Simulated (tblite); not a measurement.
## Run report: C₃H₉O₂Si, geometry relaxation

C₃H₉O₂Si, multiplicity 2, computed with GFN2-xTB geometry optimisation, gas phase (tblite 0.8.0).

It belongs to a series of runs on one base structure; here: H added to sp2 C.

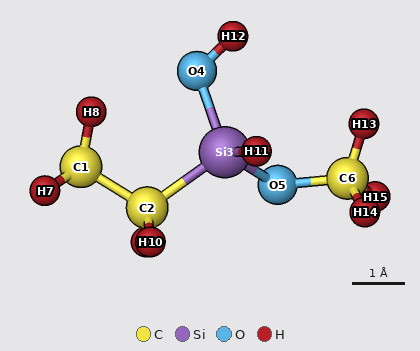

Fig. 1: The structure as given in the input (ball-and-stick view, seen at a tilt; atoms are numbered from 1 in the order of the input). Bond lengths as drawn: C–C 1.51 Å, C–H 1.09 to 1.12 Å, C–O 1.39 Å, C–Si 1.85 Å, H–O 0.98 Å, H–Si 1.47 Å and O–Si 1.71 to 1.73 Å.

### Input
```
{"job": {"kind": "relax", "xc": "GFN2-xTB", "basis": "xTB"}, "charge": 0, "multiplicity": 2}
C      2.705300     0.070400    -0.074300
C      1.472400    -0.779700    -0.290100
Si    -0.068600     0.232600    -0.460800
O      0.332700     1.836100     0.038000
O     -1.236000    -0.435500     0.601000
C     -2.539600    -0.368700     0.118100
H      3.518900    -0.370100    -0.657100
H      2.494200     1.126700    -0.323800
H      1.390200    -1.437200     0.616400
H      1.565400    -1.453100    -1.146000
H     -0.482900     0.215400    -1.872100
H     -0.360900     2.477900    -0.229100
H     -2.881700     0.674100    -0.057600
H     -2.724600    -1.043000    -0.741000
H     -3.189000    -0.737900     0.950600
```

The first line tells a small driver script what to run in tblite; the rest is the geometry in Å.

Hardware: 1 CPU thread, shared host.

Launched with:
```bash
OMP_NUM_THREADS=1 python <driver script> task.json out
```

### What the program printed
```
step      E/eV     max force
  0    -566.95739    2.535
  1    -567.32986    1.627
  2    -567.50666    1.021
  3    -567.56284    0.793
  4    -567.61783    0.327
  5    -567.63368    0.397
  6    -567.66691    0.362
  7    -567.68222    0.377
  8    -567.69721    0.406
  9    -567.71238    0.371
 10    -567.72851    0.408
 11    -567.74198    0.349
 12    -567.75067    0.195
 13    -567.75590    0.214
 14    -567.76197    0.301
 15    -567.76928    0.290
 16    -567.77536    0.210
 17    -567.78022    0.168
 18    -567.78474    0.193
 19    -567.78973    0.262
 20    -567.79568    0.241
 21    -567.80253    0.164
 22    -567.80648    0.148
 23    -567.81134    0.186
 24    -567.81777    0.213
 25    -567.82454    0.185
 26    -567.83019    0.240
 27    -567.83520    0.230
 28    -567.84076    0.206
 29    -567.84753    0.229
 30    -567.85303    0.176
 31    -567.85644    0.183
 32    -567.85965    0.213
 33    -567.86288    0.245
 34    -567.86720    0.170
 35    -567.87250    0.232
 36    -567.87821    0.205
 37    -567.88126    0.180
 38    -567.88514    0.165
 39    -567.88902    0.138
 40    -567.89350    0.118
 41    -567.89716    0.136
 42    -567.89936    0.313
 43    -567.89374    0.599
 44    -567.90314    0.165
 45    -567.90493    0.148
 46    -567.91182    0.223
 47    -567.91553    0.164
 48    -567.91930    0.182
 49    -567.93239    0.163
 50    -567.93785    0.236
 51    -567.94200    0.142
 52    -567.94409    0.152
 53    -567.94570    0.093
 54    -567.94700    0.071
 55    -567.94839    0.073
 56    -567.94896    0.072
 57    -567.94984    0.062
 58    -567.95066    0.073
 59    -567.95143    0.070
 60    -567.95195    0.053
 61    -567.95237    0.053
 62    -567.95285    0.058
 63    -567.95346    0.073
 64    -567.95403    0.056
 65    -567.95439    0.042
 66    -567.95462    0.034
 67    -567.95482    0.042
 68    -567.95516    0.042
 69    -567.95543    0.035
 70    -567.95562    0.026
 71    -567.95574    0.026
 72    -567.95589    0.033
 73    -567.95609    0.035
 74    -567.95630    0.034
 75    -567.95648    0.035
 76    -567.95666    0.038
 77    -567.95690    0.039
 78    -567.95726    0.050
 79    -567.95763    0.038
 80    -567.95787    0.030
 81    -567.95802    0.029
 82    -567.95815    0.028
 83    -567.95833    0.038
 84    -567.95848    0.028
 85    -567.95857    0.029
 86    -567.95863    0.024
 87    -567.95872    0.022
 88    -567.95884    0.027
 89    -567.95896    0.030
 90    -567.95905    0.029
 91    -567.95915    0.030
 92    -567.95931    0.030
 93    -567.95958    0.035
 94    -567.95992    0.040
 95    -567.96026    0.045
 96    -567.96060    0.043
 97    -567.96100    0.040
 98    -567.96146    0.055
 99    -567.96190    0.057
100    -567.96222    0.055
101    -567.96246    0.050
102    -567.96280    0.048
103    -567.96349    0.071
104    -567.96408    0.054
105    -567.96510    0.062
106    -567.96573    0.113
107    -567.96595    0.111
108    -567.96650    0.076
109    -567.96698    0.073
110    -567.96790    0.058
111    -567.96836    0.145
112    -567.96919    0.066
113    -567.96952    0.058
114    -567.96994    0.109
115    -567.97044    0.051
116    -567.97076    0.051
117    -567.97111    0.031
118    -567.97119    0.028
119    -567.97124    0.017
120    -567.97128    0.020
121    -567.97132    0.021
122    -567.97139    0.030
123    -567.97147    0.031
124    -567.97156    0.026
125    -567.97164    0.023
126    -567.97168    0.023
127    -567.97173    0.011
128    -567.97175    0.012
129    -567.97178    0.011
130    -567.97180    0.015
131    -567.97185    0.021
132    -567.97191    0.022
133    -567.97198    0.023
134    -567.97205    0.020
135    -567.97211    0.027
136    -567.97218    0.024
137    -567.97223    0.044
138    -567.97230    0.039
139    -567.97238    0.019
140    -567.97259    0.022
141    -567.97282    0.087
142    -567.97317    0.063
143    -567.97333    0.195
144    -567.97342    0.172
145    -567.97402    0.093
146    -567.97442    0.182
147    -567.97482    0.121
148    -567.97619    0.297
149    -567.97969    0.346
150    -567.97854    0.584
151    -567.98171    0.897
152    -567.98605    0.125
153    -567.99008    0.137
154    -567.96169    1.838
155    -567.99412    0.152
156    -567.99706    0.178
157    -567.95277    2.076
158    -568.00149    0.203
159    -568.00448    0.251
160    -567.96756    1.785
161    -568.00871    0.279
162    -568.01140    0.314
163    -568.00089    1.292
164    -568.01658    0.322
165    -568.01914    0.365
166    -568.02016    0.880
167    -568.02580    0.392
168    -568.02834    0.340
169    -568.03405    0.604
170    -568.03911    0.207
171    -568.04139    0.181
172    -568.04416    0.725
173    -568.05154    0.196
174    -568.05687    0.117
175    -568.06702    0.297
176    -568.06980    0.141
177    -568.07412    0.137
178    -568.07717    0.241
179    -568.08055    0.126
180    -568.08196    0.062
181    -568.08313    0.067
182    -568.08368    0.088
183    -568.08480    0.063
184    -568.08533    0.062
185    -568.08580    0.038
186    -568.08606    0.034
187    -568.08621    0.024
188    -568.08631    0.022
189    -568.08638    0.021
190    -568.08643    0.022
191    -568.08646    0.015
192    -568.08648    0.012
193    -568.08650    0.008
```

### Trajectory as extended XYZ (Å, eV, eV/Å), 7 of the 194 frames kept, from step=0 to step=193
```
15
Properties=species:S:1:pos:R:3:forces:R:3 step=0 energy=-566.95739
C     2.7053    0.0704   -0.0743   -0.9120  -0.1170  -2.3620
C     1.4724   -0.7797   -0.2901    0.8270  -0.3130   1.6340
Si   -0.0686    0.2326   -0.4608   -0.6960   1.3560   1.6530
O     0.3327    1.8361    0.0380   -1.6600  -1.2370  -1.2530
O    -1.2360   -0.4355    0.6010    1.1290   0.9160  -1.9740
C    -2.5396   -0.3687    0.1181   -1.4040  -0.3270   1.2340
H     3.5189   -0.3701   -0.6571    0.2830   0.4180   0.6980
H     2.4942    1.1267   -0.3238    0.6380  -0.6890   0.7670
H     1.3902   -1.4372    0.6164   -0.0530   0.2610  -0.6740
H     1.5654   -1.4531   -1.1460    0.2820  -0.0280   0.1590
H    -0.4829    0.2154   -1.8721   -0.1610   0.1660   0.1950
H    -0.3609    2.4779   -0.2291    0.8910  -0.5280   0.5000
H    -2.8817    0.6741   -0.0576    0.3130  -0.5900  -0.3330
H    -2.7246   -1.0430   -0.7410    0.2300   0.6130   0.2180
H    -3.1890   -0.7379    0.9506    0.2940   0.0980  -0.4620
15
Properties=species:S:1:pos:R:3:forces:R:3 step=32 energy=-567.85965
C     2.7567   -0.0033   -0.3138    0.0300  -0.0100  -0.0940
C     1.4891   -0.7214   -0.2257   -0.0330   0.0050  -0.0400
Si   -0.0654    0.3017   -0.7056   -0.0390  -0.0380   0.1360
O     0.2533    1.7953   -0.1438    0.0580  -0.0250  -0.0260
O    -1.2234   -0.4715    0.1409   -0.0780  -0.0030   0.0280
C    -2.6193   -0.4259    0.1437   -0.0650   0.0180  -0.0010
H     3.5899   -0.3739   -0.8876   -0.2110   0.0280   0.0070
H     2.8308    0.9833    0.0914    0.0350   0.0630   0.1070
H     1.2645   -1.0156    0.8081    0.0860   0.0330   0.0530
H     1.5399   -1.6391   -0.8053   -0.0470  -0.0850  -0.0490
H    -0.4146    0.3770   -2.1247    0.0620   0.0100   0.0090
H    -0.3903    2.4756    0.0305   -0.0650  -0.0320  -0.0420
H    -3.0033    0.5943    0.0541    0.0810   0.0210  -0.0400
H    -3.0293   -1.0236   -0.6748    0.0730   0.0230  -0.0570
H    -2.9830   -0.8449    1.0851    0.1120  -0.0080   0.0080
15
Properties=species:S:1:pos:R:3:forces:R:3 step=64 energy=-567.95403
C     2.7409    0.0064   -0.3803   -0.0040  -0.0430  -0.0270
C     1.5306   -0.7494   -0.0838   -0.0110  -0.0120   0.0030
Si   -0.0402    0.2275   -0.6008    0.0220  -0.0070   0.0500
O     0.1832    1.7536   -0.0821    0.0020   0.0250   0.0110
O    -1.2403   -0.5487    0.1720   -0.0280  -0.0230   0.0010
C    -2.6254   -0.3851    0.0878   -0.0200  -0.0070  -0.0020
H     3.1339    0.0120   -1.3782    0.0090   0.0210  -0.0050
H     3.1022    0.7433    0.3075   -0.0110   0.0320   0.0100
H     1.4557   -0.9757    0.9810   -0.0100   0.0350  -0.0430
H     1.5166   -1.6892   -0.6372   -0.0030   0.0090   0.0250
H    -0.2648    0.2536   -2.0463    0.0050  -0.0060  -0.0220
H    -0.5060    2.4138   -0.0806    0.0360  -0.0350  -0.0040
H    -2.9053    0.6699    0.0319    0.0020   0.0000   0.0240
H    -3.0144   -0.8941   -0.7970    0.0140  -0.0020  -0.0210
H    -3.0711   -0.8300    0.9784   -0.0050   0.0130  -0.0010
15
Properties=species:S:1:pos:R:3:forces:R:3 step=96 energy=-567.96060
C     2.7178    0.0191   -0.4267    0.0180  -0.0150  -0.0080
C     1.5417   -0.7523   -0.0431    0.0080  -0.0040   0.0060
Si   -0.0376    0.2003   -0.5666    0.0080  -0.0200  -0.0110
O     0.2089    1.7096   -0.0107   -0.0260  -0.0230   0.0070
O    -1.2659   -0.5837    0.1534    0.0130  -0.0220  -0.0090
C    -2.6480   -0.3896    0.0679    0.0070   0.0300  -0.0060
H     3.0799   -0.0151   -1.4361   -0.0090  -0.0120   0.0030
H     3.0519    0.8246    0.1962    0.0050   0.0070   0.0010
H     1.5105   -0.9092    1.0341   -0.0210   0.0220   0.0180
H     1.5290   -1.7256   -0.5310   -0.0030   0.0010  -0.0230
H    -0.2129    0.2468   -2.0209   -0.0220   0.0050   0.0250
H    -0.4259    2.4152   -0.0963   -0.0160   0.0150  -0.0060
H    -2.9022    0.6706    0.1345   -0.0260   0.0220   0.0210
H    -3.0342   -0.7789   -0.8779    0.0400  -0.0100   0.0110
H    -3.1175   -0.9239    0.8957    0.0230   0.0060  -0.0300
15
Properties=species:S:1:pos:R:3:forces:R:3 step=129 energy=-567.97178
C     2.7162   -0.0318   -0.5212    0.0050  -0.0090  -0.0040
C     1.5508   -0.6908    0.0550   -0.0040  -0.0040   0.0000
Si   -0.0394    0.2068   -0.5248   -0.0010   0.0000   0.0080
O     0.0564    1.6926    0.1339   -0.0040   0.0020  -0.0060
O    -1.2624   -0.6852    0.0666   -0.0060   0.0070   0.0030
C    -2.6337   -0.4113    0.0321    0.0010  -0.0010   0.0030
H     3.0322   -0.2701   -1.5184   -0.0030   0.0080   0.0050
H     3.1054    0.8588   -0.0693    0.0030   0.0000  -0.0010
H     1.5775   -0.6511    1.1434   -0.0040  -0.0020   0.0000
H     1.4864   -1.7318   -0.2567    0.0080  -0.0020   0.0010
H    -0.1464    0.3191   -1.9808   -0.0010   0.0100   0.0000
H    -0.4520    2.4402   -0.1684    0.0070  -0.0010  -0.0080
H    -2.8474    0.5634    0.4778   -0.0030  -0.0020   0.0050
H    -3.0005   -0.4139   -0.9970   -0.0010  -0.0020  -0.0040
H    -3.1475   -1.1868    0.6002    0.0040  -0.0040  -0.0010
15
Properties=species:S:1:pos:R:3:forces:R:3 step=161 energy=-568.00871
C     2.6873   -0.0072   -0.4926    0.0120   0.0030  -0.0260
C     1.5007   -0.6796    0.0229    0.0680   0.0030   0.0260
Si   -0.0910    0.2525   -0.5065    0.0480  -0.0020   0.0240
O    -0.1252    1.7628    0.1017   -0.1040   0.2080  -0.0970
O    -1.2529   -0.6368    0.1814   -0.0130   0.0180  -0.0810
C    -2.6385   -0.4705    0.0731    0.0120   0.0080   0.0020
H     3.0202   -0.1840   -1.4981   -0.0220   0.0180   0.0400
H     3.1152    0.8188    0.0425   -0.0150  -0.0130  -0.0290
H     1.5168   -0.7094    1.1123   -0.0100  -0.0140   0.0030
H     1.4249   -1.6998   -0.3519    0.0370   0.0160   0.0060
H    -0.2283    0.3082   -1.9614   -0.0190   0.0180  -0.0400
H     0.0731    2.5565   -0.3948    0.0740  -0.2460   0.1080
H    -2.9600    0.4180    0.6190   -0.0040   0.0060   0.0170
H    -2.9375   -0.3657   -0.9721   -0.0020  -0.0070   0.0080
H    -3.1090   -1.3558    0.4970   -0.0600  -0.0150   0.0390
15
Properties=species:S:1:pos:R:3:forces:R:3 step=193 energy=-568.08650
C     2.6289    0.1559   -0.4611   -0.0010   0.0050   0.0060
C     1.5214   -0.6858   -0.0265    0.0000  -0.0020   0.0010
Si   -0.1213    0.1387   -0.5911   -0.0010  -0.0010   0.0040
O    -0.2542    1.6572   -0.0100    0.0010   0.0030  -0.0010
O    -1.3057   -0.7468    0.0566   -0.0030   0.0000  -0.0030
C    -2.6744   -0.4491    0.0880    0.0000   0.0000   0.0000
H     3.0116    0.0777   -1.4594    0.0020   0.0020   0.0000
H     2.9451    0.9909    0.1341    0.0020   0.0020  -0.0020
H     1.5006   -0.7862    1.0583   -0.0020  -0.0010  -0.0010
H     1.5816   -1.6776   -0.4682   -0.0010  -0.0030  -0.0010
H    -0.2043    0.1952   -2.0512   -0.0020  -0.0030  -0.0060
H     0.4664    2.2750   -0.0934    0.0000  -0.0020  -0.0010
H    -2.8372    0.5861    0.3890    0.0010   0.0020   0.0050
H    -3.1163   -0.6034   -0.8987    0.0020   0.0020  -0.0010
H    -3.1466   -1.1197    0.8060    0.0000  -0.0010   0.0000
```

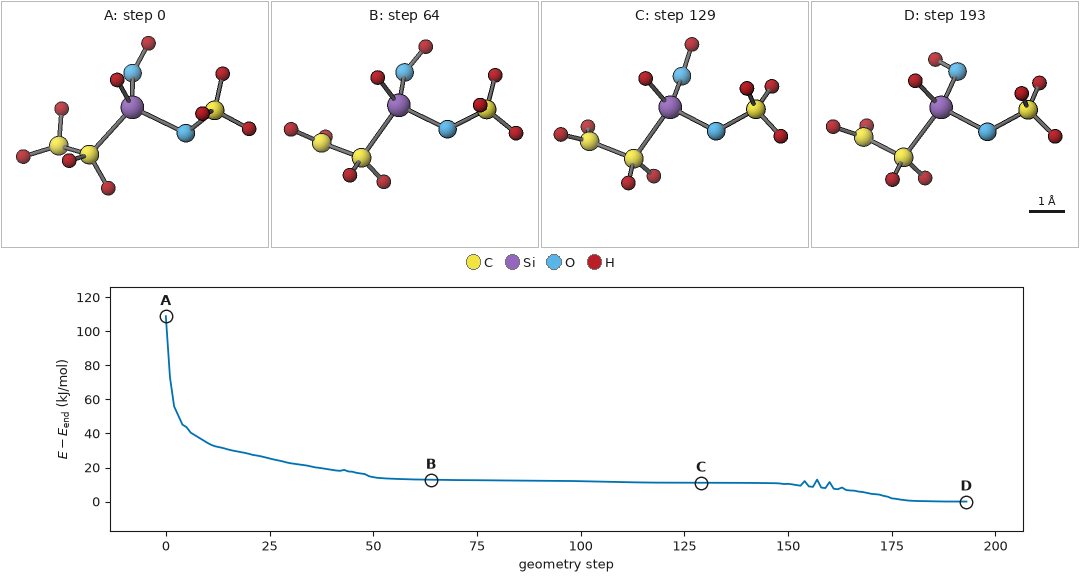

Fig. 2: Frames of the relaxation (ball-and-stick view, seen at a tilt) above the curves, on which the letters mark them (steps are counted from 0).

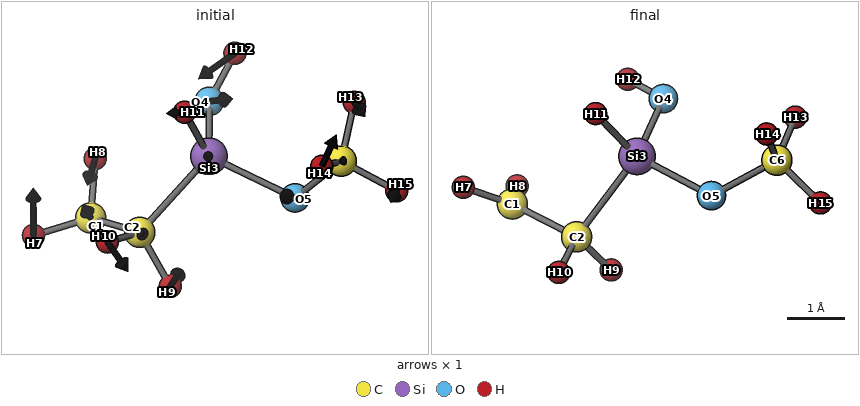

Fig. 3: Before (left) and after (right) the relaxation, at one scale (ball-and-stick view, seen at a tilt). The black arrows give the displacements, at true length. The largest move after the best rigid fit is that of H7, 1.02 Å. Largest moves by element: H 1.02 Å, O 0.62 Å, C 0.40 Å, Si 0.17 Å. Among the contacts that change: Si3–O5 1.714 → 1.614 Å, Si3–O4 1.727 → 1.631 Å, C2–Si3 1.852 → 1.923 Å, C1–C2 1.513 → 1.457 Å. Among the angles that change: Si3–O5–C6 113.9° → 127.5°, C2–C1–H7 107.7° → 120.5°, C2–C1–H8 110.4° → 120.5°. Over 193 geometry steps the energy falls by 108.9 kJ/mol. Largest force component: 2.4 eV/Å at the start, 0.006 eV/Å at the end. (Atoms are counted from 1 in the order of the input.)

### Results in brief

```tsv
quantity	value
outcome	converged
total energy	−568.0865 eV
wall time	0.95 s
peak memory	0.18 GiB
```

Hardware: one thread of Arm Neoverse V2. The machine was shared with other jobs.
